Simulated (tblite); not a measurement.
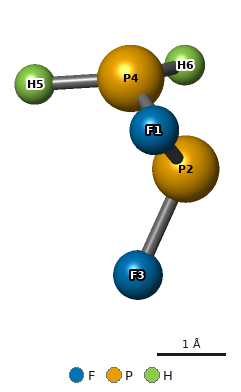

This is the input geometry for a relaxation of P2H2F2. A ball-and-stick model, seen from a free direction.

Computed with GFN2-xTB geometry optimisation, gas phase (tblite).

```xyz
6

F    -1.8928   -1.3268   -0.0958
P    -0.9626    0.0330   -0.6262
F    -1.7040    1.3690    0.1711
P     1.0998   -0.2511    0.0027
H     1.3674   -0.0687    1.4098
H     2.0953    0.2467   -0.8831
```

### Where does the relaxation end?

After 58 geometry steps the energy has fallen by 43.8 kcal/mol. The largest move after the best rigid fit is that of H5, 1.20 Å. By element the largest moves are H 1.20 Å, F 0.88 Å, P 0.60 Å. Near-neighbour distances that change, for instance: F1–P2 1.731 → 1.621 Å, P2–F3 1.723 → 1.621 Å, P4–H5 1.444 → 1.397 Å, P4–H6 1.422 → 1.397 Å. Among the angles between lasting bonds that change: P2–P4–H5 116.2° → 89.8°, H5–P4–H6 115.7° → 92.3°, F3–P2–P4 112.1° → 97.5°.

History of the run:

| step | E − E(0), kcal/mol |
| --- | --- |
| 0 | 0.00 |
| 1 | -6.19 |
| 2 | -27.89 |
| 3 | -31.45 |
| 4 | -33.43 |
| 5 | -34.93 |
| 6 | -35.63 |
| 7 | -36.89 |
| 8 | -37.32 |
| 9 | -38.00 |
| 10 | -38.77 |
| 13 | -40.50 |
| 15 | -40.99 |
| 18 | -41.16 |
| 20 | -41.25 |
| 23 | -41.28 |
| 25 | -41.29 |
| 28 | -41.31 |
| 30 | -41.31 |
| 33 | -41.35 |
| 35 | -40.51 |
| 38 | -42.13 |
| 40 | -42.28 |
| 43 | -43.06 |
| 45 | -43.20 |
| 48 | -43.47 |
| 50 | -43.65 |
| 53 | -43.74 |
| 55 | -43.75 |
| 58 | -43.76 |

The structure at the end:

```xyz
6

F    -1.5257   -1.0132   -0.8281
P    -0.7817    0.3973   -0.5353
F    -1.7000    0.7531    0.7527
P     0.9434   -0.4082    0.5564
H     1.4573    0.8845    0.6876
H     1.6099   -0.6114   -0.6549
```

The end point in the same view:

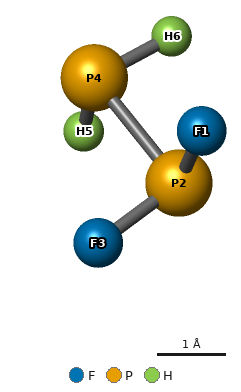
